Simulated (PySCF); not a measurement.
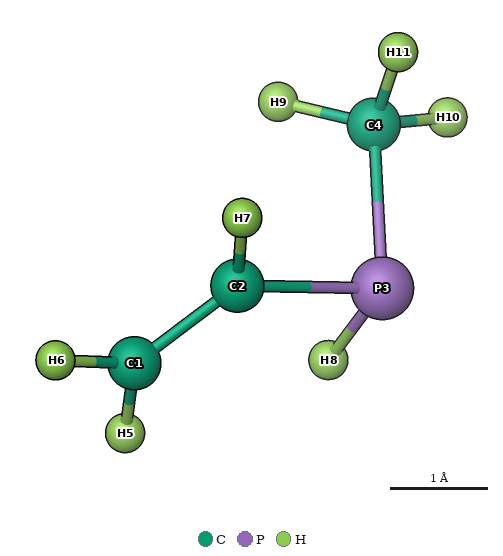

Fig. 1: The input geometry of run 1 (ball-and-stick view, seen at a tilt; atoms are numbered from 1 in the order of the input). Bond lengths as drawn: C–C 1.34 Å, C–H 1.09 to 1.10 Å, C–P 1.82 to 1.86 Å and H–P 1.43 Å.

**Two runs on C$_{3}$H$_{7}$P**

System: C$_{3}$H$_{7}$P, SMILES C=CPC.
Method of run 1: GIAO PBE0/cc-pVTZ NMR shielding, non-relativistic, gas phase (PySCF 2.14.0).

The geometry comes from this level: PBE0-D3(BJ)/def2-SVP. Text and figures count atoms from 1; the logs count them from 0 in places.

**Input file, run 1**
```
{"job": {"kind": "nmr", "xc": "PBE0", "basis": "cc-pVTZ", "pop": true}, "charge": 0, "multiplicity": 1}
C      1.984018    -0.177144    -0.642964
C      1.004066    -0.336934     0.251338
P     -0.268015     0.885058     0.703342
C     -1.803957    -0.016854     0.177782
H      2.054097     0.720159    -1.266825
H      2.760051    -0.936586    -0.781516
H      0.986069    -1.253069     0.857620
H     -0.121917     1.722398    -0.445374
H     -1.736555    -0.429247    -0.839033
H     -2.659240     0.672749     0.237038
H     -1.992230    -0.838106     0.885658
```

The first line tells a small driver script what to run in PySCF; the rest is the geometry in Å.

Command:
```bash
OMP_NUM_THREADS=1 python <driver script> task.json out
```

Hardware: 1 CPU thread, shared host.

**Output (run 1)**
```
coarse grid: 9224 points
cycle   1  E = -459.5956991578  dE =  1.359e-01  |g| = 3.457e-01  |ddm| = 6.207e+00
cycle   2  E = -459.5897814379  dE =  5.918e-03  |g| = 3.770e-01  |ddm| = 1.201e+00
cycle   3  E = -459.6269231435  dE = -3.714e-02  |g| = 3.241e-02  |ddm| = 6.391e-01
cycle   4  E = -459.6271280030  dE = -2.049e-04  |g| = 2.145e-02  |ddm| = 7.743e-02
cycle   5  E = -459.6272360451  dE = -1.080e-04  |g| = 7.020e-03  |ddm| = 3.336e-02
cycle   6  E = -459.6272494516  dE = -1.341e-05  |g| = 1.382e-03  |ddm| = 1.184e-02
cycle   7  E = -459.6272499244  dE = -4.727e-07  |g| = 2.127e-04  |ddm| = 2.227e-03
final grid: 83160 points
cycle   8  E = -459.6276469401  dE = -4.650e-05  |g| = 7.300e-03  |ddm| = 9.150e-02
cycle   9  E = -459.6276414911  dE =  5.449e-06  |g| = 8.471e-03  |ddm| = 2.515e-02
cycle  10  E = -459.6276597354  dE = -1.824e-05  |g| = 4.363e-04  |ddm| = 1.356e-02
cycle  11  E = -459.6276597764  dE = -4.095e-08  |g| = 2.530e-04  |ddm| = 8.477e-04
cycle  12  E = -459.6276597914  dE = -1.506e-08  |g| = 9.126e-05  |ddm| = 4.163e-04
cycle  13  E = -459.6276597936  dE = -2.221e-09  |g| = 1.166e-05  |ddm| = 1.371e-04
cycle  14  E = -459.6276597937  dE = -3.331e-11  |g| = 1.738e-06  |ddm| = 1.707e-05
converged SCF energy = -459.6276597937

GIAO shielding tensors (ppm)
atom      isotropic    diamagn.    paramagn.     s11        s22        s33       span
  0 C       59.578     254.112    -194.534    -54.665     76.234    157.164    211.829
  1 C       41.457     250.534    -209.077    -78.918     41.805    161.484    240.402
  2 P      404.540     969.011    -564.471    345.965    378.816    488.840    142.875
  3 C      178.549     243.146     -64.597    167.309    180.505    187.833     20.524
  4 H       25.431      31.015      -5.583     22.186     24.771     29.337      7.152
  5 H       25.547      29.827      -4.280     22.172     24.665     29.805      7.633
  6 H       24.878      30.897      -6.020     22.352     24.627     27.654      5.301
  7 H       27.283      31.427      -4.144     23.808     27.096     30.945      7.137
  8 H       29.846      30.009      -0.163     25.295     28.202     36.041     10.747
  9 H       30.310      28.899       1.411     26.203     27.366     37.362     11.159
 10 H       30.314      29.573       0.741     26.560     28.050     36.331      9.770
```

Run 2 used a changed input.

**The two runs side by side**

```tsv
quantity	run 1	run 2
outcome	converged	converged
total energy (hartree)	−459.627660	−459.575218
HOMO (eV)	−6.57	−6.47
LUMO (eV)	−0.22	0.01
dipole moment (D)	1.20	1.18
shielding of C1 (ppm)	59.6	74.1
shielding of C2 (ppm)	41.5	57.8
shielding of P3 (ppm)	404.5	456.0
shielding of C4 (ppm)	178.5	188.0
shielding of H6 (ppm)	25.5	25.6
shielding of H7 (ppm)	24.9	25.1
shielding of H8 (ppm)	27.3	27.6
SCF iterations	14	13
basis functions	222	95
wall time (shared host)	17 s	5.8 s
```

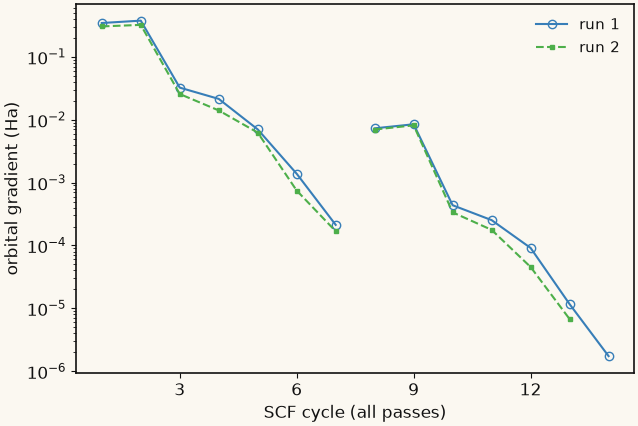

Fig. 2: Convergence of the two runs: orbital gradient against the SCF cycle. A break in a curve parts two SCF passes (coarse and final grid). Run 1 takes 14 cycles in all, and run 2 takes 13.

Which change of the input explains these differences?

The change (lines with − go, lines with + come):
```diff
-"basis": "cc-pVTZ"
+"basis": "cc-pVDZ"
```

The total energy of run 2 is 32.9 kcal/mol higher, which measures the change of settings and not a stability. The HOMO goes from −6.57 to −6.47 eV. The LUMO goes from −0.22 to 0.01 eV. Of all shieldings, the largest change is that of P3, by +51.4 ppm. The SCF takes 13 iterations against 14. The basis functions go from 222 to 95.

**Output (run 2)**
```
coarse grid: 9224 points
cycle   1  E = -459.5385867446  dE =  1.729e-01  |g| = 3.050e-01  |ddm| = 5.728e+00
cycle   2  E = -459.5362711931  dE =  2.316e-03  |g| = 3.227e-01  |ddm| = 1.198e+00
cycle   3  E = -459.5650740471  dE = -2.880e-02  |g| = 2.564e-02  |ddm| = 5.859e-01
cycle   4  E = -459.5652388596  dE = -1.648e-04  |g| = 1.406e-02  |ddm| = 7.351e-02
cycle   5  E = -459.5652842392  dE = -4.538e-05  |g| = 6.243e-03  |ddm| = 2.678e-02
cycle   6  E = -459.5652951698  dE = -1.093e-05  |g| = 7.463e-04  |ddm| = 1.053e-02
cycle   7  E = -459.5652953289  dE = -1.591e-07  |g| = 1.684e-04  |ddm| = 1.744e-03
final grid: 83160 points
cycle   8  E = -459.5752045490  dE = -1.127e-05  |g| = 6.991e-03  |ddm| = 4.885e-02
cycle   9  E = -459.5751996487  dE =  4.900e-06  |g| = 8.145e-03  |ddm| = 2.647e-02
cycle  10  E = -459.5752181701  dE = -1.852e-05  |g| = 3.363e-04  |ddm| = 1.452e-02
cycle  11  E = -459.5752181970  dE = -2.689e-08  |g| = 1.771e-04  |ddm| = 6.853e-04
cycle  12  E = -459.5752182050  dE = -7.974e-09  |g| = 4.545e-05  |ddm| = 2.915e-04
cycle  13  E = -459.5752182056  dE = -5.997e-10  |g| = 6.751e-06  |ddm| = 9.067e-05
converged SCF energy = -459.5752182056

GIAO shielding tensors (ppm)
atom      isotropic    diamagn.    paramagn.     s11        s22        s33       span
  0 C       74.119     253.888    -179.769    -33.782     88.526    167.613    201.395
  1 C       57.817     254.315    -196.498    -54.154     56.719    170.885    225.038
  2 P      455.961     968.460    -512.499    405.674    425.118    537.092    131.418
  3 C      187.951     246.368     -58.417    177.275    189.426    197.153     19.878
  4 H       25.476      31.847      -6.371     22.146     24.732     29.551      7.404
  5 H       25.618      29.136      -3.518     22.185     24.768     29.901      7.716
  6 H       25.142      31.445      -6.303     22.931     24.739     27.756      4.825
  7 H       27.552      31.686      -4.135     23.831     27.081     31.743      7.911
  8 H       29.877      30.644      -0.767     25.207     28.140     36.283     11.076
  9 H       30.350      28.691       1.659     26.115     27.409     37.527     11.411
 10 H       30.368      29.794       0.574     26.548     28.094     36.462      9.914
```

Hardware used for the timed runs behind this: one thread of Intel Xeon Platinum 8375C. The machines were shared with other jobs.
